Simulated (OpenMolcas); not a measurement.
# A workflow on triplet [SiH3]+

We compute a series of 9 runs (ROHF/6-31G, CASSCF(6,7)/6-31G, CASPT2(6,7)/6-31G, CASPT2[IPEA 0](6,7)/6-31G, SC-NEVPT2(6,7)/6-31G, PC-NEVPT2(6,7)/6-31G, MC-PDFT[tPBE](6,7)/6-31G, MRCI(6,7)/6-31G, and more) of triplet [SiH3]+. 

The results are computed with OpenMolcas 26.06.

## Step 1: The system as given

[SiH3]+ has 4 atoms, charge +1, and is taken as a triplet. As SMILES of the parent species, `[SiH3+]`. The coordinates come from a PBE0-D4/def2-TZVP relaxation. That shape belongs to the parent species and isn't relaxed for this state.

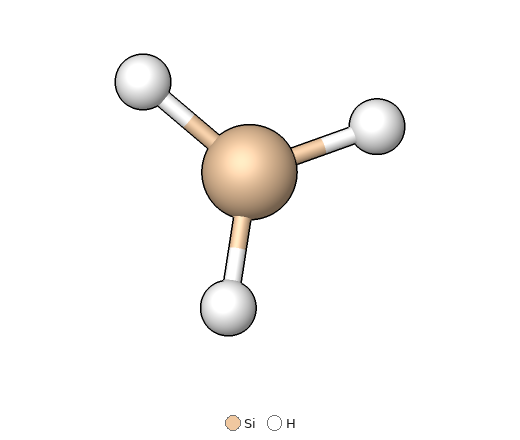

Viewed from a chosen angle; silicon light orange, hydrogen white.

## Step 2: A single-point energy at ROHF/6-31G (run 1)

Input file step1.inp:

```
&GATEWAY
 BasLib=$CurrDir
 Coord
 4
 angstrom
 Si       0.000000       0.000000       0.000000
 H        0.686900       0.675400       1.113000
 H       -0.118400      -1.467200      -0.009900
 H       -0.568500       0.791700      -1.103100
 Basis=6-31G
 Group=NoSym

&SEWARD

&SCF
 UHF
 Charge=1
 Spin=3
 PrOrbitals=1 1

&RASSCF
 FileOrb=$Project.UnaOrb
 Spin=3
 Nactel=2 0 0
 Inactive=7
 Ras2=2
 OutOrbitals=Canonical
 OrbListing=Nothing
```

The basis set 6-31G is read from a file made from the Basis Set Exchange's data (not shown).

The run is started by

```
$ export MOLCAS_MEM=1860
$ pymolcas step1.inp > step1.log
```

Log:

```text
--- Start Module: gateway ---
[...]
--- Stop Module: gateway /rc=_RC_ALL_IS_WELL_ ---
[...]
      Basis functions           19
[...]
--- Start Module: scf ---
[...]
       Convergence after  20 Iterations
[...]
::    Total SCF energy                               -290.0970181508
[...]
      Total spin, S                                     1.0019139126
[...]
--- Stop Module: scf /rc=_RC_ALL_IS_WELL_ ---
--- Start Module: rasscf ---
[...]
      Number of active orbitals                  2
[...]
      Spin quantum number                      1.0
[...]
      Active orbitals                            2
[...]
      Number of CSFs                             1
[...]
      Number of root(s) required                 1
[...]
      Convergence after 15 iterations
[...]
      printout of CI-coefficients larger than  0.05 for root  1
      energy=    -290.095017
      conf/sym  11     Coeff  Weight
             1  uu   1.00000 1.00000
      Natural orbitals and occupation numbers for root  1
      sym 1:   1.000000   1.000000
      ************************************************************************************************************************
      *                                                    Final results                                                     *
[...]
::    RASSCF root number  1 Total energy:   -290.09501723
[...]
      Total electronic charge=   16.000000
      Total            charge=    1.000000
[...]
      Dipole Moment (debye):
      Origin of the operator (angstrom)=   -0.0000   -0.0000   -0.0000
                   X= -1.5152E-01               Y= -1.8777E+00               Z= -1.2680E-02           Total=  1.8838E+00
      Center of Charge (angstrom)
[...]
--- Stop Module: rasscf /rc=_RC_ALL_IS_WELL_ ---
[...]
```

Run time: 2.4 s. Hardware: 1 thread of Arm Neoverse V2, shared host; peak memory 0.37 GiB.

## Step 3: The energy at CASSCF(6,7)/6-31G (run 2)

Input file step2.input:

```
* H3Si CASSCF
&GATEWAY
BasLib=$CurrDir
Coord
4
angstrom
Si       0.000000       0.000000       0.000000
H        0.686900       0.675400       1.113000
H       -0.118400      -1.467200      -0.009900
H       -0.568500       0.791700      -1.103100
Basis=6-31G
Group=NoSym
&SEWARD
&RASSCF
FileOrb=$CurrDir/step1.RasOrb
Spin=3
Nactel=6 0 0
Inactive=5
Ras2=7
OrbListing=Nothing
OrbAppear=Compact
```

The basis set 6-31G is read from a file made from the Basis Set Exchange's data (not shown).

The run is started by

```
$ export MOLCAS_MEM=1860
$ pymolcas step2.input > step2.log
```

Log:

```text
--- Start Module: gateway ---
[...]
--- Stop Module: gateway /rc=_RC_ALL_IS_WELL_ ---
--- Start Module: seward ---
[...]
      Basis functions           19
--- Stop Module: seward /rc=_RC_ALL_IS_WELL_ ---
--- Start Module: rasscf ---
[...]
      Number of active orbitals                  7
[...]
      Spin quantum number                      1.0
[...]
      Active orbitals                            7
[...]
      Number of CSFs                           588
[...]
      Number of root(s) required                 1
[...]
      Convergence after 10 iterations
[...]
      printout of CI-coefficients larger than  0.05 for root  1
      energy=    -290.148697
      conf/sym  1111111     Coeff  Weight
             1  22uu000  -0.96763 0.93631
            24  u2du00u  -0.07207 0.00519
            25  202uu00   0.10501 0.01103
            29  ud2u0u0  -0.05370 0.00288
            37  u2udu00  -0.09070 0.00823
           184  20uu200   0.09066 0.00822
[...]
      Natural orbitals and occupation numbers for root  1
      sym 1:   1.961369   1.933684   1.012824   1.000000   0.053597   0.025785   0.012742
      ************************************************************************************************************************
      *                                                    Final results                                                     *
[...]
::    RASSCF root number  1 Total energy:   -290.14869708
[...]
      Total electronic charge=   16.000000
      Total            charge=    1.000000
[...]
      Dipole Moment (debye):
      Origin of the operator (angstrom)=   -0.0000   -0.0000   -0.0000
                   X= -1.0049E-01               Y= -1.2463E+00               Z= -8.2788E-03           Total=  1.2504E+00
      Center of Charge (angstrom)
[...]
--- Stop Module: rasscf /rc=_RC_ALL_IS_WELL_ ---
[...]
```

Wall time 1.8 s (1 thread of Arm Neoverse V2, shared host); peak memory 0.37 GiB.

Runs 3 to 8 aren't shown in full; the table further down has their settings and results.

## Step 4: The energy at MRACPF(6,7)/6-31G (run 9)

Input file step9.inp:

```
* H3Si MR-ACPF

&GATEWAY
 BasLib=$CurrDir
 Coord
 4
 angstrom
 Si       0.000000       0.000000       0.000000
 H        0.686900       0.675400       1.113000
 H       -0.118400      -1.467200      -0.009900
 H       -0.568500       0.791700      -1.103100
 Basis=6-31G
 Group=NoSym

&SEWARD

&RASSCF
 FileOrb=$CurrDir/step2.RasOrb
 Spin=3
 Nactel=6 0 0
 Inactive=5
 Ras2=7
 OrbListing=Nothing
 OrbAppear=Compact

&MOTRA
 LumOrb
 Frozen=5

&GUGA
 Electrons=6
 Spin=3
 Inactive=0
 Active=7
 CIAll=1

&MRCI
 ACPF
```

The basis set 6-31G is read from a file made from the Basis Set Exchange's data (not shown).

The run is started by

```
$ export MOLCAS_MEM=1860
$ pymolcas step9.inp > step9.log
```

Log:

```text
--- Start Module: gateway ---
[...]
--- Stop Module: gateway /rc=_RC_ALL_IS_WELL_ ---
[...]
      Basis functions           19
[...]
      Number of active orbitals                  7
[...]
      Spin quantum number                      1.0
[...]
      Active orbitals                            7
[...]
      Number of CSFs                           588
[...]
      Number of root(s) required                 1
[...]
      Convergence after  5 iterations
[...]
      printout of CI-coefficients larger than  0.05 for root  1
      energy=    -290.148697
      conf/sym  1111111     Coeff  Weight
             1  22uu000   0.96763 0.93630
            24  u2du00u   0.07208 0.00520
            25  202uu00  -0.10502 0.01103
            29  ud2u0u0   0.05371 0.00288
            37  u2udu00   0.09070 0.00823
           184  20uu200  -0.09067 0.00822
[...]
      Natural orbitals and occupation numbers for root  1
      sym 1:   1.961365   1.933675   1.012826   1.000000   0.053600   0.025791   0.012744
      ************************************************************************************************************************
      *                                                    Final results                                                     *
[...]
::    RASSCF root number  1 Total energy:   -290.14869708
[...]
      Dipole Moment (debye):
      Origin of the operator (angstrom)=   -0.0000   -0.0000   -0.0000
                   X= -1.0045E-01               Y= -1.2463E+00               Z= -8.2146E-03           Total=  1.2504E+00
      Center of Charge (angstrom)
[...]
      *** WARNING: Default frozen orbitals is overwritten by user input.
      *** Default values:   2
[...]
--- Start Module: guga ---
[...]
--- Stop Module: guga /rc=_RC_ALL_IS_WELL_ ---
--- Start Module: mrci ---
[...]
       USE THE DEFAULT ACPF G-VALUE GFAC=  0.33333333333333331
[...]
    MR ACPF CALCULATION.
[...]
            REFERENCE CI ENERGY:  -290.14869708
[...]
        ACPF CORRELATION ENERGY:    -0.01298435
                    ACPF ENERGY:  -290.16168143
[...]
      Total electronic charge=   16.000000
      Total            charge=    1.000000
[...]
  ACPF State   1     Total energy:   -290.16168143
[...]
--- Stop Module: mrci /rc=_RC_ALL_IS_WELL_ ---
[...]
```

It took 2.7 s on 1 thread of Arm Neoverse V2, shared host; peak memory 0.37 GiB.

## Step 5: All runs side by side

| run | level | active rule | inactive | energy (Eh) | wall time |
| --- | --- | --- | --- | --- | --- |
| 1 | ROHF/6-31G | – | – | -290.095017 | 2.4 s |
| 2 | CASSCF(6,7)/6-31G | full valence | 5 | -290.148697 | 1.8 s |
| 3 | CASPT2(6,7)/6-31G | full valence | 5 | -290.158800 | 1.8 s |
| 4 | CASPT2[IPEA 0](6,7)/6-31G | full valence | 5 | -290.159446 | 1.8 s |
| 5 | SC-NEVPT2(6,7)/6-31G | full valence | 5 | -290.158126 | 2 s |
| 6 | PC-NEVPT2(6,7)/6-31G | full valence | 5 | -290.158318 | 2 s |
| 7 | MC-PDFT[tPBE](6,7)/6-31G | full valence | 5 | -290.533927 | 2 s |
| 8 | MRCI(6,7)/6-31G | full valence | 5 | -290.161600 | 2.7 s |
| 9 | MRACPF(6,7)/6-31G | full valence | 5 | -290.161681 | 2.7 s |

## Step 6: Results

| quantity | value |
| --- | --- |
| run 9, MRACPF(6,7)/6-31G: total energy | -290.16168 Eh |

**Reading.** Below the ROHF energy at the same shape and in the same basis (6-31G): CASSCF(6,7) -53.7 mEh; CASPT2(6,7) -63.8 mEh; CASPT2[IPEA 0](6,7) -64.4 mEh; SC-NEVPT2(6,7) -63.1 mEh; PC-NEVPT2(6,7) -63.3 mEh; MRCI(6,7) -66.6 mEh. Active-space methods hold only the correlation inside their space unless a perturbation or CI step follows. All runs together took 19 s, the longest 2.7 s.
